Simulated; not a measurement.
# C6H10O4 (SMILES CCOC(=O)C(=O)OCC): what the fields show

Input file:

```
crystal:
  periodic: [false, false, false]
  atoms:
    - {symbol: C, position_ang: [-1.753235, -0.869754, 3.084469]}
    - {symbol: C, position_ang: [-1.573181, 0.528983, 2.550176]}
    - {symbol: O, position_ang: [-0.441081, 0.602991, 1.666713]}
    - {symbol: C, position_ang: [-0.659264, 0.261002, 0.407890]}
    - {symbol: O, position_ang: [-1.704656, -0.080030, -0.067625]}
    - {symbol: C, position_ang: [0.648892, 0.314176, -0.386723]}
    - {symbol: O, position_ang: [1.706675, -0.022534, 0.063819]}
    - {symbol: O, position_ang: [0.416624, 0.739184, -1.617418]}
    - {symbol: C, position_ang: [1.549406, 0.771387, -2.502496]}
    - {symbol: C, position_ang: [1.779609, -0.576986, -3.137526]}
    - {symbol: H, position_ang: [-0.846447, -1.212552, 3.585743]}
    - {symbol: H, position_ang: [-2.572101, -0.882235, 3.807431]}
    - {symbol: H, position_ang: [-1.998676, -1.564357, 2.280256]}
    - {symbol: H, position_ang: [-2.460698, 0.867606, 2.012907]}
    - {symbol: H, position_ang: [-1.339494, 1.236141, 3.345748]}
    - {symbol: H, position_ang: [1.288957, 1.525884, -3.244465]}
    - {symbol: H, position_ang: [2.424744, 1.101925, -1.940770]}
    - {symbol: H, position_ang: [0.885205, -0.915036, -3.663655]}
    - {symbol: H, position_ang: [2.597334, -0.506626, -3.858459]}
    - {symbol: H, position_ang: [2.051394, -1.319169, -2.386013]}
basis:
  gaussian: {orbitals: def2-TZVPP}
hamiltonian: {xc: pbe0, dispersion: d4}
output: {orbitals: {seedname: orbitals}}
```

Launched as:

```sh
dft run in.yaml --threads 4 --pin off --events-out ev --progress --plain --max-ram 66560MiB --backend cuda --devices 0, --max-vram 37GiB
```

Geometry: PBE0-D4/def2-TZVP.

The calculation used RKS PBE0-D4/def2-TZVPP.

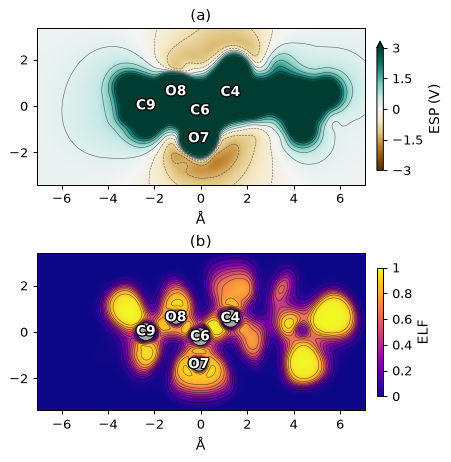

Figure 1. (a) electrostatic potential; (b) electron localisation function on the plane of atoms C4, C6 and O8. Grey discs cover the atomic cores in the ELF map.

> What does the map show?

- The section cuts through C and O sites.
- C–O (1.20 Å): the ELF peaks at about 0.85 between the atoms (a short, multiple covalent bond).
- C–C (1.53 Å): the ELF peaks at about 1 between the atoms, as expected for a shared electron pair.
- C–O (1.32 Å): the ELF peaks at about 0.90 between the atoms (a polar covalent bond).
- The ELF also peaks beside O7, O8 and O5, away from the bonds: lone-pair regions.
- In this plane, outside the dense part of the molecule, the potential is most negative (−1.8 V) near O7.

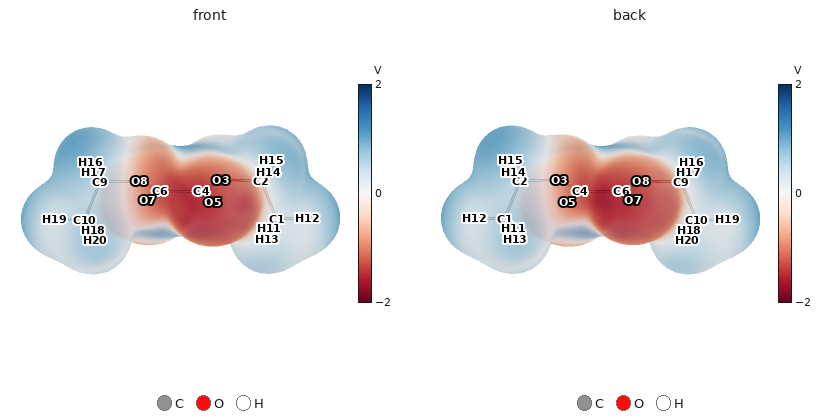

Figure 2. The molecular electrostatic potential painted on the density surface at 0.002 e/bohr³, seen from the front and from behind; the colour scale runs from red (negative) to blue (positive).

> Where is the surface potential most negative and most positive?

The most negative region (about −1.6 V, or −37 kcal/mol for a unit charge) lies over O5 and O7, the most positive (about +1.0 V, or +23 kcal/mol for a unit charge) over C4, C6, H15 and H16.

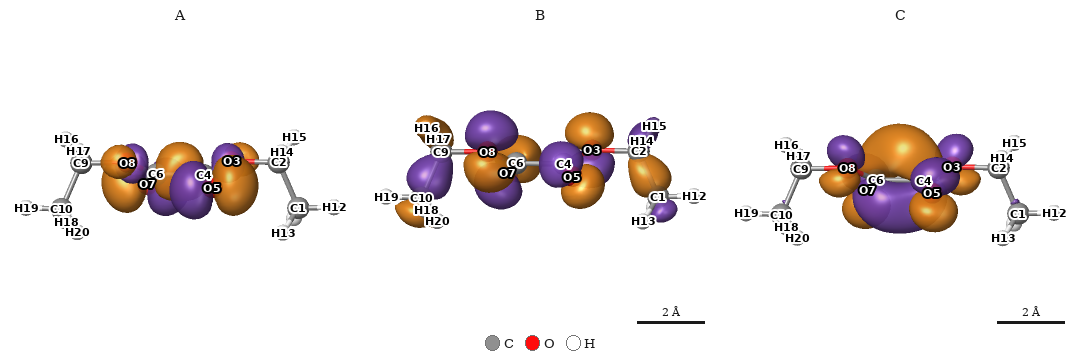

Figure 3. Three frontier orbitals at ±0.1 Å⁻³ᐟ² (orange and purple are the two phases), in no order.

> Order the three orbitals by energy and name them.

B is the HOMO−1 (−9.00 eV). By Hirshfeld shares it lies mainly on O3 (about 20 %), O8 (about 20 %), O5 (about 15 %) and O7 (about 15 %). A is the HOMO (−7.82 eV). Its weight (Hirshfeld) is mainly on O7 (about 35 %), O5 (about 35 %), C4 (about 10 %) and C6 (about 10 %). C is the LUMO (−1.21 eV). By Hirshfeld shares it lies mainly on C4 (about 25 %), C6 (about 25 %), O5 (about 15 %), O7 (about 15 %), O3 (about 10 %) and O8 (about 10 %).

> What is the HOMO–LUMO gap?

6.61 eV between the orbital energies.

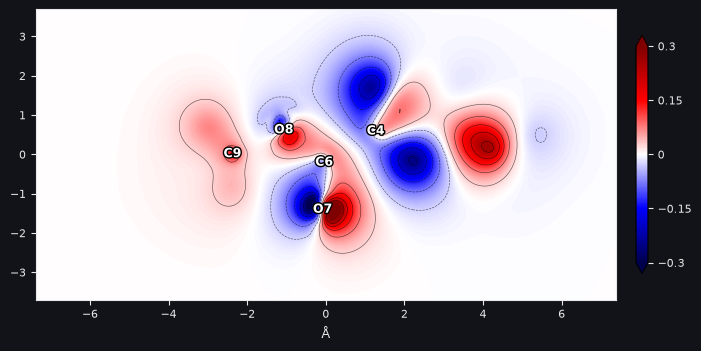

Figure 4. The HOMO−1 on the plane of atoms C4, C6 and O8 (values in Å⁻³ᐟ²; the overall sign is arbitrary).

> Where does this orbital lie, and at what energy?

By Hirshfeld shares it lies mainly on O3 (about 20 %), O8 (about 20 %), O5 (about 15 %) and O7 (about 15 %). Its energy is −9.00 eV.

Cost: the PBE0-D4/def2-TZVPP single point behind this (20 atoms in its input) needed 4.6 s (wall time) on one NVIDIA H100 GPU, with 4 threads of AMD EPYC 7R13. The host and GPU were shared with other jobs. The program was a development build.
